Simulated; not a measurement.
Input file:

```
crystal:
  periodic: [false, false, false]
  atoms:
    - {symbol: C, position_ang: [-0.479295, -0.597002, 1.207171]}
    - {symbol: C, position_ang: [0.123129, 0.195742, 0.050099]}
    - {symbol: C, position_ang: [1.452909, -0.434920, -0.367193]}
    - {symbol: C, position_ang: [-0.839093, 0.194011, -1.134930]}
    - {symbol: O, position_ang: [0.424519, 1.502917, 0.445266]}
    - {symbol: Cu, position_ang: [-0.898780, 2.580619, 1.012134]}
    - {symbol: H, position_ang: [0.193122, -0.567821, 2.067299]}
    - {symbol: H, position_ang: [-0.664797, -1.641843, 0.941528]}
    - {symbol: H, position_ang: [-1.434934, -0.148811, 1.505704]}
    - {symbol: H, position_ang: [1.893607, 0.139705, -1.184089]}
    - {symbol: H, position_ang: [1.318652, -1.468926, -0.695697]}
    - {symbol: H, position_ang: [2.148424, -0.420192, 0.474094]}
    - {symbol: H, position_ang: [-0.424199, 0.789398, -1.951134]}
    - {symbol: H, position_ang: [-1.040426, -0.815952, -1.503859]}
    - {symbol: H, position_ang: [-1.794840, 0.642375, -0.836994]}
basis:
  gaussian: {orbitals: def2-TZVPP}
hamiltonian: {xc: pbe0, dispersion: d4}
output: {orbitals: {seedname: orbitals}}
```

Run with:

```sh
dft run in.yaml --threads 2 --pin off --events-out ev --progress --plain --max-ram 22528MiB --backend cuda --devices 0, --max-vram 18GiB
```

Geometry: PBE0-D4/def2-TZVP.

These are results of an electronic-structure code, RKS PBE0-D4/def2-TZVPP, not measurements.

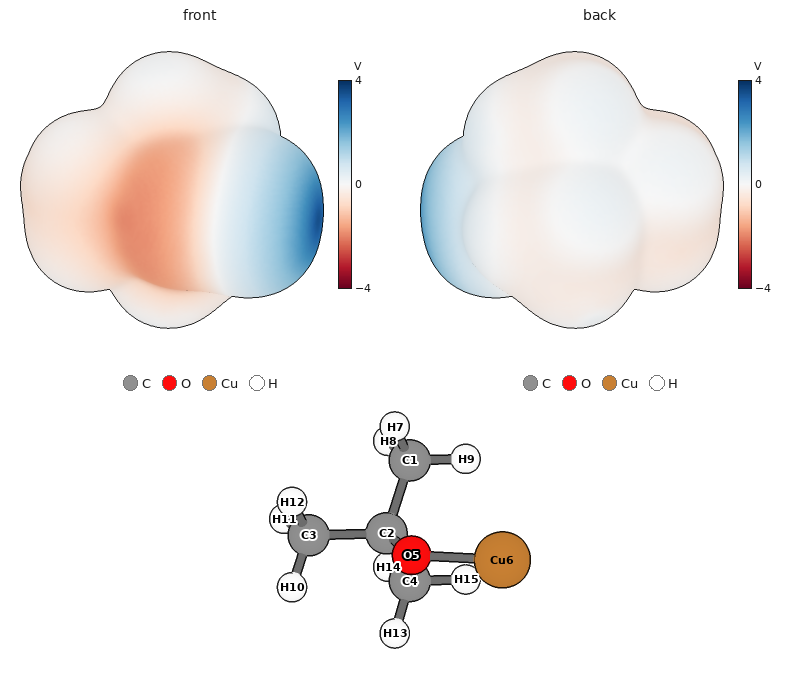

C4H9CuO (SMILES CC(C)(C)[O][Cu]). The electrostatic potential painted on the density surface at 0.001 e/bohr³, seen from the front and from behind; red is negative and blue positive. The bare structure is drawn below in the same view.

Where is the surface potential most negative and most positive?

Answer. The most negative region (about −1.8 V, or −42 kcal/mol for a unit charge) lies over O5, the most positive (about +3.2 V, or +74 kcal/mol for a unit charge) over Cu6. O5 is a likely acceptor of a hydrogen bond.

Cost: the PBE0-D4/def2-TZVPP single point behind this (15 atoms in its input) needed 3.9 s (wall time) on one NVIDIA H100 GPU, with 2 threads of AMD EPYC 7R13. The host and GPU were shared, and the program was a development build.
